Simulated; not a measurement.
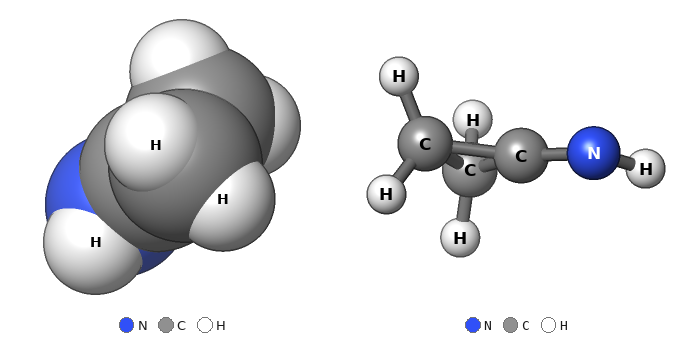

Simulated data, not a measurement (program: the program).

Both panels show the same species.

Description:

Formula C3H5N. The point group is Cs. Coordination, clear cases only: 1 N bent.

The PBE0-D4/def2-TZVP run behind this (9 atoms in its input) took 11 s of wall time on 2 threads of Intel Xeon 6975P-C. The host was shared, and the program was a development build.
